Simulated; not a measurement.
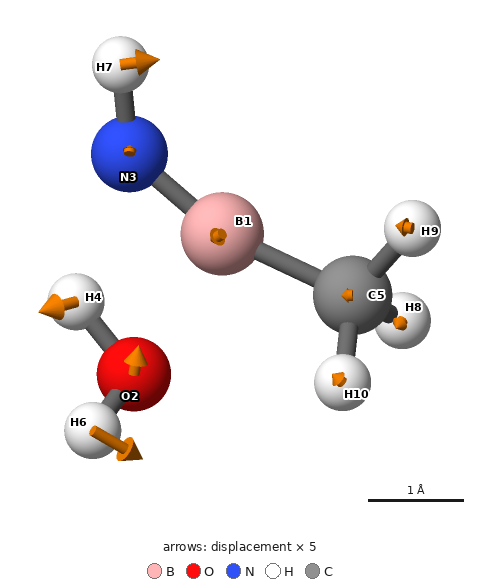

This is a saddle-point search of CH6BNO. The starting structure is drawn; orange arrows show the displacements, 5 times their true length. The two geometries are superimposed by the best rigid fit.

The picture is a ball-and-stick view, seen at a tilt.

The reaction that was planned forms O2–H4 and breaks B1–O2, N3–H4 (atoms numbered from 1 in input order).

The calculation used an electronic-structure code, RKS PBE0-D4/def2-TZVP.

What happened in the run?

Answer. H6 moves most after the best rigid fit: 0.14 Å. By element the largest moves are H 0.14 Å, O 0.07 Å, B 0.04 Å, C 0.02 Å, N 0.02 Å. Near-neighbour distances that change, for instance: B1–O2 2.067 → 1.971 Å, C5–H10 1.101 → 1.093 Å, N3–H7 1.008 → 1.004 Å. Bond angles that change, for instance: N3–B1–C5 162.3° → 159.4°, B1–N3–H7 131.3° → 128.6°, H4–O2–H6 103.9° → 106.5°. The search converged after 16 steps with a largest force component of 0.0025 eV/Å and a curvature of −1.10 eV/Å² along the mode that it followed.

Run time: the run behind this (10 atoms in its input) took 80 s of wall time on 4 threads (processor not recorded). The program was a development build.
